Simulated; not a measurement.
# B2Se: one candidate of a structure search

The task: take a trial cell of B2Se to zero force and stress.

Program: an electronic-structure code. Level of theory: DFT PBE, scalar-relativistic, plane waves, PAW. These are calculated values, not measurements.

1 further run of the same task is left out (it didn't finish).

**1. Starting point**

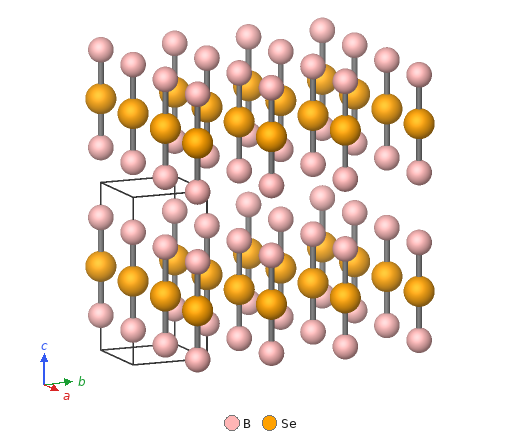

The starting structure, seen slightly off an axis (boron pink, selenium orange). 3×3×2 cells are drawn. Atoms on the faces are drawn again on the opposite ones.

Coordinates:

```
CELL_PARAMETERS angstrom
2.75759 0.00000 0.00000
0.00000 2.75759 0.00000
0.00000 0.00000 5.85597
ATOMIC_POSITIONS crystal
B 0.00000 0.00000 0.79143
B 0.00000 0.00000 0.20857
Se 0.00000 0.00000 0.50000
```

The cell is invented: random cell by space group and Wyckoff sites (P4/mmm, No. 123). Its size is a rough estimate.

**2. Probe: one point on a coarse mesh**

input.yaml

```yaml
crystal:
  lattice:
    - [2.75759423, 0.0, 0.0]
    - [0.0, 2.75759423, 0.0]
    - [0.0, 0.0, 5.85596548]
  atoms:
    - { symbol: B, position: [0.0, 0.0, 0.79143351] }
    - { symbol: B, position: [0.0, 0.0, 0.20856649] }
    - { symbol: Se, position: [0.0, 0.0, 0.5] }
basis:
  ecutwfc: 420
kpoints:
  mp_grid: { grid: [6, 6, 4] }
hamiltonian:
  xc: pbe
scf:
  occupations: { method: gaussian, width: 0.1 }
  lower_state_search: "off"
output:
  forces: true
  stress: true
  eigenvalues: true
```

Command:

```
dft run input.yaml --threads 1 --pin off --max-ram 2560MiB --backend cpu --events-out ev --progress --plain --runs-dir out
```

What it wrote (excerpt; [...] marks lines left out):

```text
[...]
SCF converged after 7 iterations
Free energy (F): -5772.491542 eV
[...]
E sigma→0 (E₀):  -5772.485985 eV
Entropy (-TS):   -0.011114 eV (-3.705 meV/atom)
Fermi energy:    7.498028 eV
[...]
--- Forces (eV/Å), atoms counted from 1 ---
  atom   1  B     -0.00000000     0.00000000     7.50564490
  atom   2  B      0.00000000     0.00000000    -7.50564490
  atom   3  Se    -0.00000000    -0.00000000     0.00000000
[...]
--- Stress (GPa, compression-positive) ---
        2.789316       0.000000       0.000000
        0.000000       2.789316       0.000000
        0.000000       0.000000      56.318973
  P = ⅓ Tr σ = 20.6325 GPa (206.325 kbar)
--- Band table (eV; the first three rows and the last of 30) ---
  k-point 0: bands = ["-41.8056", "-41.7110", "-41.6926", "-41.6926", "-41.6762", "-10.6561", "-3.7174", "0.7687", "7.1927", "7.1927", "7.7915", "9.5548", "11.8471", "11.8471", "14.3596"]
[...]
```

It took 2.1 s on 1 thread of Arm Neoverse N1, shared host; peak memory 0.29 GiB.

From the probe: pressure 20.6 GPa, largest force 7.51 eV/Å, gap on this mesh none (metal). A guess like this is first relaxed loosely on the coarse mesh.

**3. A loose first relaxation**

Changes to input.yaml since step 2:

```diff
@@ -22 +22,6 @@
   eigenvalues: true
+relax:
+  adjacent_minimum: "off"
+  f_tol: 0.04
+  max_steps: 70
+  cell: { stress_tol: 0.4 }
```

Command:

```
dft run input.yaml --threads 1 --pin off --max-ram 2560MiB --backend cpu --events-out ev --progress --plain --runs-dir out
```

What it wrote:

```text
Warning: RAYON_NUM_THREADS=1 ignored (pool sized by the plan → 1); use --threads N
Engine: dft, aarch64-unknown-linux-gnu
Pseudopotentials: kind: paw
Pseudopotential: B, paw, valence charge 3, recommended cutoff 420 eV (normal), B.paw
Pseudopotential: Se, paw, valence charge 16, recommended cutoff 420 eV (normal), Se.paw
Functional definition: PBE
  parameter kappa = 0.804
  parameter beta = 0.06672455060314922
  exchange = pbe_x(kappa = kappa, mu = beta*pi^2/3)
  correlation = pbe_c(beta = beta)
Crystal: 3 atoms, lattice volume = 44.531 Å³
Basis set: ecut = 420 eV, 895 PW (Γ), exchange–correlation on 40×40×80 points (8 copies of the dense FFT grid, shifted against one another)
Bands: 15, of which v1, the nominal top of the filled ones, is band 11 counted from 1 (10 counted from 0)
Symmetry: 16 space group operations
Space group: P4/mmm (ITA 123), of the structure as read, at distance tolerance 3.5e-5 Å
k-points: 30 of 144
Non-local potential: B, projectors of the file, l = 0: 2, l = 1: 2, l = 2: 1
Non-local potential: Se, projectors of the file, l = 0: 2, l = 1: 2, l = 2: 3, l = 3: 1
PAW form: soft (Blöchl's): semilocal exchange-correlation on the pseudo side does not see the compensation charge
PAW one-centre angular grid: B, 110 points (default); XC on 64 Gauss nodes
PAW one-centre angular grid: Se, 590 points (default); XC on 64 Gauss nodes
Initial density: superposition of atomic densities (neutral atoms: chi_scale 0, normalization atom), corrected by the library's trained network
Initial wavefunctions: pseudopotential atomic-orbital guess
Functional: x = pbe(κ = 0.804, μ = 0.2195149727645171), c = pbe(β = 0.06672455060314922)
SCF iter   1: F=—  HF=-5772.493560 eV  |F-HF|=—  |Δ(HF+E_count)|=         —  Δρ=7.84e-3  dr2=2.77e-2  ethr=1.77e-3  ⟨swp⟩=5.1  Hψ=2363  notcnv=0
preconditioner: auto → none  [metal: Δε(μ)=0.042 eV  Ē_g=9.670 eV  σ=0.100 eV  W_gap=0.23  n_scr=8 (ndim 8)  ℏωp=19.3 eV  f_vac=0.006  D(μ)=2.13/eV (n_scr^D=16)  sad-step TF]
SCF iter   2: F=—  HF=-5772.493254 eV  |F-HF|=—  |Δ(HF+E_count)|=   3.07e-4  Δρ=5.07e-3  dr2=1.49e-2  ethr=1.26e-4  ⟨swp⟩=1.0  Hψ=690  notcnv=0
SCF iter   3: F=—  HF=-5772.491769 eV  |F-HF|=—  |Δ(HF+E_count)|=   1.49e-3  Δρ=1.16e-3  dr2=1.65e-3  ethr=6.79e-5  ⟨swp⟩=2.1  Hψ=539  notcnv=0
SCF iter   4: F=—  HF=-5772.491530 eV  |F-HF|=—  |Δ(HF+E_count)|=   2.38e-4  Δρ=3.26e-4  dr2=1.31e-4  ethr=7.48e-6  ⟨swp⟩=2.3  Hψ=599  notcnv=0
SCF iter   5: F=—  HF=-5772.491548 eV  |F-HF|=—  |Δ(HF+E_count)|=   1.80e-5  Δρ=8.77e-5  dr2=3.27e-6  ethr=5.95e-7  ⟨swp⟩=2.0  Hψ=549  notcnv=0
SCF iter   6: F=—  HF=-5772.491542 eV  |F-HF|=—  |Δ(HF+E_count)|=   6.17e-6  Δρ=2.67e-5  dr2=2.17e-7  ethr=1.49e-8  ⟨swp⟩=2.0  Hψ=755  notcnv=0
SCF iter   7: F=-5772.491542 eV  HF=-5772.491542 eV  |F-HF|=3.16e-8  |Δ(HF+E_count)|=   1.05e-7  Δρ=6.87e-6  dr2=2.23e-8  ethr=4.55e-10  ⟨swp⟩=5.6  Hψ=2080  notcnv=0
SCF 1 converged in 7 iterations: F = -5772.491542 eV  dr2 = 2.23e-8
relax step   1: F+E_penalty+E_count = -5772.49154224 eV  Δ(F+E_penalty+E_count) = +0.000e0 eV  max|allowed force component| = 7.506e0 eV/Å  Δτ_max = 0.0000 Å  P = +20.633 GPa  Ω = 44.531 Å³  (7 SCF iters, dr2 threshold 1.00e-7 eV, accepted)
Crystal: 3 atoms, lattice volume = 43.097 Å³
Basis set: ecut = 420 eV, 855 PW (Γ), exchange–correlation on 40×40×80 points (8 copies of the dense FFT grid, shifted against one another)
Initial density: handed on by an earlier stage of this run
Initial wavefunctions: those handed on with the density
iter 1 solved again at ethr=2.10e-3 eV; its pass at ethr=3.10e-3 eV (dr2=4.63e-1 eV) is discarded
SCF iter   1: F=—  HF=-5774.477641 eV  |F-HF|=—  |Δ(HF+E_count)|=         —  Δρ=2.52e-2  dr2=4.68e-1  ethr=2.10e-3  ⟨swp⟩=1.0  Hψ=3409  notcnv=0
preconditioner: auto → none  [metal: Δε(μ)=0.067 eV  Ē_g=9.664 eV  σ=0.100 eV  W_gap=0.35  n_scr=8 (ndim 8)  ℏωp=19.6 eV  f_vac=0.000  D(μ)=1.34/eV (n_scr^D=8)]
SCF iter   2: F=—  HF=-5774.371522 eV  |F-HF|=—  |Δ(HF+E_count)|=   1.06e-1  Δρ=8.83e-3  dr2=2.03e-2  ethr=2.10e-3  ⟨swp⟩=2.5  Hψ=693  notcnv=0
SCF iter   3: F=—  HF=-5774.368272 eV  |F-HF|=—  |Δ(HF+E_count)|=   3.25e-3  Δρ=3.88e-3  dr2=3.17e-3  ethr=9.21e-5  ⟨swp⟩=2.2  Hψ=908  notcnv=0
SCF iter   4: F=—  HF=-5774.368091 eV  |F-HF|=—  |Δ(HF+E_count)|=   1.82e-4  Δρ=5.53e-4  dr2=5.03e-5  ethr=1.44e-5  ⟨swp⟩=2.4  Hψ=766  notcnv=0
SCF iter   5: F=—  HF=-5774.368047 eV  |F-HF|=—  |Δ(HF+E_count)|=   4.35e-5  Δρ=1.52e-4  dr2=3.14e-6  ethr=2.29e-7  ⟨swp⟩=2.0  Hψ=766  notcnv=0
SCF iter   6: F=-5774.368049 eV  HF=-5774.368049 eV  |F-HF|=4.64e-8  |Δ(HF+E_count)|=   1.99e-6  Δρ=2.14e-5  dr2=1.18e-7  ethr=1.36e-9  ⟨swp⟩=7.0  Hψ=2594  notcnv=0
SCF 2 converged in 6 iterations: F = -5774.368049 eV  dr2 = 1.18e-7
relax step   2: F+E_penalty+E_count = -5774.36804930 eV  Δ(F+E_penalty+E_count) = -1.877e0 eV  max|allowed force component| = 6.016e0 eV/Å  Δτ_max = 0.1820 Å  P = +7.159 GPa  Ω = 43.097 Å³  energy of the carried Pulay correction = +8.542e-4 eV  (6 SCF iters, dr2 threshold 3.00e-7 eV, accepted)
Crystal: 3 atoms, lattice volume = 41.120 Å³
Basis set: ecut = 420 eV, 813 PW (Γ), exchange–correlation on 40×40×80 points (8 copies of the dense FFT grid, shifted against one another)
SCF iter   1: F=—  HF=-5776.263426 eV  |F-HF|=—  |Δ(HF+E_count)|=         —  Δρ=4.77e-2  dr2=1.62e0  ethr=3.10e-3  ⟨swp⟩=6.0  Hψ=2735  notcnv=0
preconditioner: auto → none  [metal: Δε(μ)=0.066 eV  Ē_g=10.053 eV  σ=0.100 eV  W_gap=0.36  n_scr=8 (ndim 8)  ℏωp=20.1 eV  f_vac=0.000  D(μ)=1.31/eV (n_scr^D=8)]
SCF iter   2: F=—  HF=-5775.834349 eV  |F-HF|=—  |Δ(HF+E_count)|=   4.29e-1  Δρ=1.70e-2  dr2=1.35e-1  ethr=3.10e-3  ⟨swp⟩=2.6  Hψ=849  notcnv=0  defer=6
SCF iter   3: F=—  HF=-5775.798983 eV  |F-HF|=—  |Δ(HF+E_count)|=   3.54e-2  Δρ=2.81e-3  dr2=2.37e-3  ethr=6.12e-4  ⟨swp⟩=2.1  Hψ=679  notcnv=0  defer=6
SCF iter   4: F=—  HF=-5775.799067 eV  |F-HF|=—  |Δ(HF+E_count)|=   8.36e-5  Δρ=5.25e-4  dr2=9.62e-5  ethr=1.08e-5  ⟨swp⟩=2.2  Hψ=877  notcnv=0  defer=5
SCF iter   5: F=—  HF=-5775.799079 eV  |F-HF|=—  |Δ(HF+E_count)|=   1.19e-5  Δρ=1.18e-4  dr2=2.56e-6  ethr=4.37e-7  ⟨swp⟩=2.0  Hψ=776  notcnv=0  defer=5
SCF iter   6: F=—  HF=-5775.799081 eV  |F-HF|=—  |Δ(HF+E_count)|=   1.70e-6  Δρ=3.56e-5  dr2=3.06e-7  ethr=1.36e-9  ⟨swp⟩=8.3  Hψ=2652  notcnv=0
SCF iter   7: F=-5775.799081 eV  HF=-5775.799081 eV  |F-HF|=2.40e-9  |Δ(HF+E_count)|=   3.22e-7  Δρ=6.07e-6  dr2=1.69e-8  ethr=1.36e-9  ⟨swp⟩=5.5  Hψ=2037  notcnv=0
the search or the solves at the SCF's close seem to have found levels that the self-consistency loop had missed (the run counts 1). By its estimate they hold under 1e-12 electrons; where the run keeps them, the occupations were computed again with them
SCF 3 converged in 7 iterations: F = -5775.799081 eV  dr2 = 1.69e-8
relax step   3: F+E_penalty+E_count = -5775.79908105 eV  Δ(F+E_penalty+E_count) = -1.431e0 eV  max|allowed force component| = 1.086e0 eV/Å  Δτ_max = 0.1964 Å  P = +11.993 GPa  Ω = 41.120 Å³  energy of the carried Pulay correction = +2.079e-3 eV  (7 SCF iters, dr2 threshold 3.00e-7 eV, accepted)
[... from here on, the SCF cycles and remarks between the steps are left out ...]
relax step   4: F+E_penalty+E_count = -5775.98650346 eV  Δ(F+E_penalty+E_count) = -1.874e-1 eV  max|allowed force component| = 8.663e-1 eV/Å  Δτ_max = 0.0082 Å  P = +4.464 GPa  Ω = 42.981 Å³  energy of the carried Pulay correction = +9.246e-4 eV  (6 SCF iters, dr2 threshold 3.00e-7 eV, accepted)
relax step   5: F+E_penalty+E_count = -5776.06516957 eV  Δ(F+E_penalty+E_count) = -7.867e-2 eV  max|allowed force component| = 1.737e-1 eV/Å  Δτ_max = 0.0320 Å  P = +1.196 GPa  Ω = 43.487 Å³  energy of the carried Pulay correction = +6.187e-4 eV  (6 SCF iters, dr2 threshold 3.00e-7 eV, accepted)
relax step   6: F+E_penalty+E_count = -5776.07271028 eV  Δ(F+E_penalty+E_count) = -7.541e-3 eV  max|allowed force component| = 5.338e-1 eV/Å  Δτ_max = 0.0071 Å  P = -0.229 GPa  Ω = 43.618 Å³  energy of the carried Pulay correction = +5.403e-4 eV  (6 SCF iters, dr2 threshold 3.00e-7 eV, accepted)
relax step   7: F+E_penalty+E_count = -5776.07361273 eV  Δ(F+E_penalty+E_count) = -9.025e-4 eV  max|allowed force component| = 1.335e0 eV/Å  Δτ_max = 0.0010 Å  P = -4.841 GPa  Ω = 43.575 Å³  energy of the carried Pulay correction = +5.662e-4 eV  (6 SCF iters, dr2 threshold 3.00e-7 eV, accepted)
relax step   8: F+E_penalty+E_count = -5776.10606970 eV  Δ(F+E_penalty+E_count) = -3.246e-2 eV  max|allowed force component| = 8.474e-1 eV/Å  Δτ_max = 0.0076 Å  P = -2.829 GPa  Ω = 43.147 Å³  energy of the carried Pulay correction = +8.236e-4 eV  (6 SCF iters, dr2 threshold 3.00e-7 eV, accepted)
relax step   9: F+E_penalty+E_count = -5776.16492437 eV  Δ(F+E_penalty+E_count) = -5.885e-2 eV  max|allowed force component| = 2.201e-1 eV/Å  Δτ_max = 0.0220 Å  P = +0.229 GPa  Ω = 40.979 Å³  energy of the carried Pulay correction = +2.169e-3 eV  (7 SCF iters, dr2 threshold 3.00e-7 eV, accepted)
relax step  10: F+E_penalty+E_count = -5776.16709630 eV  Δ(F+E_penalty+E_count) = -2.172e-3 eV  max|allowed force component| = 3.384e-1 eV/Å  Δτ_max = 0.0184 Å  P = +1.965 GPa  Ω = 39.766 Å³  energy of the carried Pulay correction = +2.951e-3 eV  (7 SCF iters, dr2 threshold 3.00e-7 eV, accepted)
relax step  11: F+E_penalty+E_count = -5776.17458352 eV  Δ(F+E_penalty+E_count) = -7.487e-3 eV  max|allowed force component| = 9.246e-2 eV/Å  Δτ_max = 0.0075 Å  P = +0.083 GPa  Ω = 40.648 Å³  energy of the carried Pulay correction = +2.380e-3 eV  (6 SCF iters, dr2 threshold 3.00e-7 eV, accepted)
relax step  12: F+E_penalty+E_count = -5776.17438208 eV  Δ(F+E_penalty+E_count) = +2.014e-4 eV  max|allowed force component| = 7.988e-2 eV/Å  Δτ_max = 0.0027 Å  P = -0.263 GPa  Ω = 40.949 Å³  energy of the carried Pulay correction = +2.188e-3 eV  (6 SCF iters, dr2 threshold 3.00e-7 eV, rejected (line search))
relax step  13: F+E_penalty+E_count = -5776.17482487 eV  Δ(F+E_penalty+E_count) = -2.413e-4 eV  max|allowed force component| = 4.871e-3 eV/Å  Δτ_max = 0.0013 Å  P = -0.004 GPa  Ω = 40.769 Å³  energy of the carried Pulay correction = +2.302e-3 eV  (6 SCF iters, accepted)
Basis set: ecut = 420 eV, 791 PW (Γ), exchange–correlation on 36×36×80 points (8 copies of the dense FFT grid, shifted against one another)
Initial wavefunctions: pseudopotential atomic-orbital guess (no wavefunctions were taken with the density)
iter 1 solved again at ethr=1.87e-8 eV; its pass at ethr=3.10e-3 eV (dr2=4.12e-6 eV) is discarded
SCF iter   1: F=—  HF=-5776.173515 eV  |F-HF|=—  |Δ(HF+E_count)|=         —  Δρ=2.05e-4  dr2=9.34e-7  ethr=1.87e-8  ⟨swp⟩=3.0  Hψ=3563  notcnv=0
preconditioner: auto → none  [metal: Δε(μ)=0.026 eV  Ē_g=9.645 eV  σ=0.100 eV  W_gap=0.14  n_scr=8 (ndim 8)  ℏωp=20.1 eV  f_vac=0.000  D(μ)=1.83/eV (n_scr^D=16)]
SCF iter   2: F=—  HF=-5776.173554 eV  |F-HF|=—  |Δ(HF+E_count)|=   3.87e-5  Δρ=1.04e-4  dr2=2.18e-7  ethr=4.25e-9  ⟨swp⟩=2.0  Hψ=776  notcnv=0
SCF iter   3: F=—  HF=-5776.173575 eV  |F-HF|=—  |Δ(HF+E_count)|=   2.07e-5  Δρ=2.24e-5  dr2=1.11e-8  ethr=9.92e-10  ⟨swp⟩=2.0  Hψ=585  notcnv=0
iter 4 did not close the SCF: its close was put off for the readings that it lacked (scf_convergence_deferred on its scf_iter line)
SCF iter   4: F=-5776.173576 eV  HF=-5776.173576 eV  |F-HF|=2.35e-10  |Δ(HF+E_count)|=   9.79e-7  Δρ=9.64e-7  dr2=1.74e-10  ethr=5.04e-11  ⟨swp⟩=2.9  Hψ=786  notcnv=0
iter 5 did not close the SCF: its close was put off for the readings that it lacked (scf_convergence_deferred on its scf_iter line)
SCF iter   5: F=-5776.173576 eV  HF=-5776.173576 eV  |F-HF|=1.73e-11  |Δ(HF+E_count)|=  2.86e-10  Δρ=1.43e-7  dr2=6.49e-12  ethr=1.00e-12  ⟨swp⟩=2.0  Hψ=577  notcnv=0
SCF iter   6: F=-5776.173576 eV  HF=-5776.173576 eV  |F-HF|=3.64e-12  |Δ(HF+E_count)|=  1.64e-11  Δρ=3.85e-8  dr2=3.10e-13  ethr=1.00e-12  ⟨swp⟩=1.8  Hψ=1143  notcnv=0
SCF 14 converged in 6 iterations: F = -5776.173576 eV  dr2 = 3.10e-13
relax step  14: F+E_penalty+E_count = -5776.17357582 eV  Δ(F+E_penalty+E_count) = +1.249e-3 eV  max|allowed force component| = 3.235e-3 eV/Å  Δτ_max = 0.0000 Å  P = -0.037 GPa  Ω = 40.769 Å³  stress off target by 4.41e-2 GPa  SCF on the basis re-selected at this cell (its energy is not comparable with the rows above)  (6 SCF iters)
basis re-selected at this cell: Δ(F+E_penalty+E_count) = +1.249e-3 eV, ΔP = -0.033 GPa vs the last step (what re-selecting the basis moved, of the pressure what is left beyond the Pulay correction that the steps carried, after the strain that the cell walked since its last selection, with what the two solves' SCF thresholds leave and, on support functions, any second-order correction that the steps lacked; it is no measure of the basis error at this ecutwfc). The dense FFT grid was sized anew with the basis: this SCF ran on 18×18×40 points, the steps before it on 20×20×40, so part of this shift can come from that change (see relax.cell in the input reference). This SCF's stress stands 4.41e-2 GPa from its target on what of the cell is left free (relax.cell.stress_tol is 4.00e-1 GPa) and its largest allowed force component is 3.23e-3 eV/Å (relax.f_tol is 4.00e-2 eV/Å): within both
SCF converged after 6 iterations
Free energy (F): -5776.173576 eV
Harris-Foulkes:  -5776.173576 eV  (|F-HF|=3.64e-12)
Internal energy: -5776.164446 eV  (E = F + TS)
E sigma→0 (E₀):  -5776.169011 eV
Entropy (-TS):   -0.009130 eV (-3.043 meV/atom)
Fermi energy:    8.830985 eV
--- Per-component energies (eV) ---
  E_band       = -375.573446
  E_kinetic    = 202.207500
  E_local      = -3021.691066  (includes V_loc(G=0)·N_el)
  E_nonlocal   = -566.242313
  E_hartree    = 1484.225950
  E_xc         = -164.006069
  E_vxc        = -168.682864  (∫ρ·V_xc dr)
  E_paw        = -2070.077275  (= ΣΔE_a)
  E_vpaw       = 210.383980  (= ΣTr[D̂ρ^β])
  E_aug_tail   = -0.000576  (compensation charges beyond the density's cutoff)
  E_ewald      = -1640.580597
  E_smearing   = -0.009130  (= −TS)
  E_closure    = -0.000000  (closes the sum)
  Σ components = -5776.173576   (vs F -5776.173576, Δ=0.00e0)
--- Forces (eV/Å), atoms counted from 1 ---
  atom   1  B      0.00000000     0.00000000     0.00323490
  atom   2  B      0.00000000     0.00000000    -0.00323490
  atom   3  Se     0.00000000     0.00000000     0.00000000
  max |Σ_I F_I| component: 4.34e-19 eV/Å
--- Stress (GPa, compression-positive) ---
       -0.044057       0.000000       0.000000
        0.000000      -0.044057       0.000000
        0.000000       0.000000      -0.023755
  P = ⅓ Tr σ = -0.0373 GPa (-0.373 kbar)
--- Band table (eV; the first three rows and the last of 30) ---
  k-point 0: bands = ["-40.5597", "-40.5554", "-40.5258", "-40.5258", "-40.4984", "-8.6656", "-1.3091", "-0.4552", "7.8311", "10.3979", "11.0253", "11.0253", "13.7070", "13.7070", "16.9714"]
  k-point 1: bands = ["-40.5597", "-40.5554", "-40.5258", "-40.5258", "-40.4984", "-8.6534", "-2.0072", "0.7522", "6.0237", "11.1419", "11.1419", "12.3124", "13.3206", "13.3206", "17.2059"]
  k-point 2: bands = ["-40.5597", "-40.5554", "-40.5258", "-40.5258", "-40.4984", "-8.6410", "-2.3577", "1.9949", "4.4185", "11.2898", "11.2898", "12.9564", "12.9564", "13.9237", "17.2402"]
  k-point 29: bands = ["-40.5409", "-40.5409", "-40.5317", "-40.5238", "-40.4710", "-2.5243", "2.9812", "2.9812", "3.5576", "5.5390", "6.7108", "6.7108", "10.8201", "11.5316", "12.1834"]
--- Relaxed structure (13 steps of the walk, 12 accepted, 1 SCFs on fresh bases) ---
  F+E_penalty+E_count = -5776.17357582 eV   max|allowed force component| = 3.235e-3 eV/Å   (the final SCF, on the basis selected at the relaxed cell)
  cell:  # Å, volume = 40.7689 Å³
    - [2.610429791618715, -1.123774138960218e-34, 0.0]
    - [1.8729568982670302e-34, 2.610429791618715, 0.0]
    - [0.0, 0.0, 5.982806417985387]
  atoms:
    - { symbol: B, position: [-6.36571138034311e-36, 4.5014673332426265e-36, 0.8690159267799634] }
    - { symbol: B, position: [-4.728814168254882e-36, 6.820405050367614e-37, 0.1309840732200366] }
    - { symbol: Se, position: [1.1094525548597989e-35, -5.1835078382793906e-36, 0.5] }
```

Wall time 32 s (1 thread of Arm Neoverse N1, shared host); peak memory 0.31 GiB.

Step by step:

```csv
step,E - E(step 1) (eV/cell),largest force component (eV/Å),pressure (GPa),volume (Å³)
1,0.0000,7.5056,20.63,44.53
2,-1.8765,6.0161,7.16,43.10
3,-3.3075,1.0863,11.99,41.12
4,-3.4950,0.8663,4.46,42.98
5,-3.5736,0.1737,1.20,43.49
6,-3.5812,0.5338,-0.23,43.62
7,-3.5821,1.3350,-4.84,43.58
8,-3.6145,0.8474,-2.83,43.15
9,-3.6734,0.2201,0.23,40.98
10,-3.6756,0.3384,1.97,39.77
11,-3.6830,0.0925,0.08,40.65
12,-3.6828,0.0799,-0.26,40.95
13,-3.6833,0.0049,0.00,40.77
14,-3.6820,0.0032,-0.04,40.77
```

Step 1 is the start. Step 14 repeats the geometry before it on a plane-wave basis chosen anew for that cell, so its energy need not be comparable with the rows above. Step 12 was tried and not accepted.

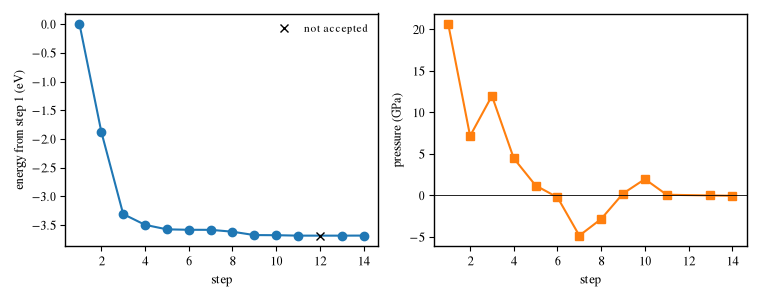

Energy and pressure along the relaxation.

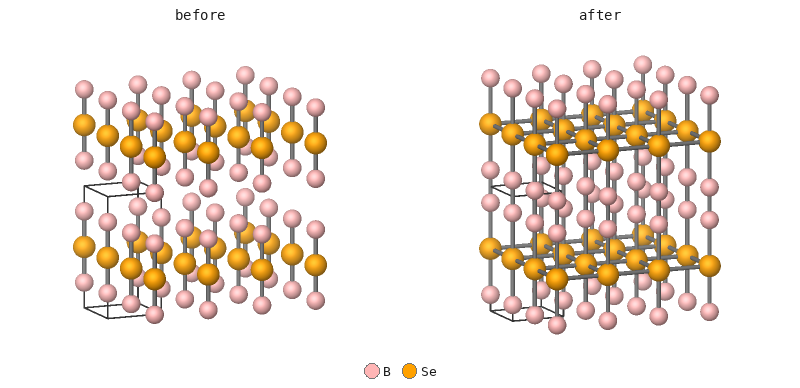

Before and after, at one scale.

|  | before | after | change |
| --- | --- | --- | --- |
| a (Å) | 2.758 | 2.610 | -5.3 % |
| b (Å) | 2.758 | 2.610 | -5.3 % |
| c (Å) | 5.856 | 5.983 | +2.2 % |
| volume (Å³/atom) | 14.84 | 13.59 | -8.4 % |
| shortest distance (Å) | 1.707 | 1.567 | -8.2 % |
| space group (0.01 Å) | P4/mmm | P4/mmm | same |

Forces and stress were held to the start's 16 operations: a distortion of lower symmetry was not tested.

[end of part 1 of 2]
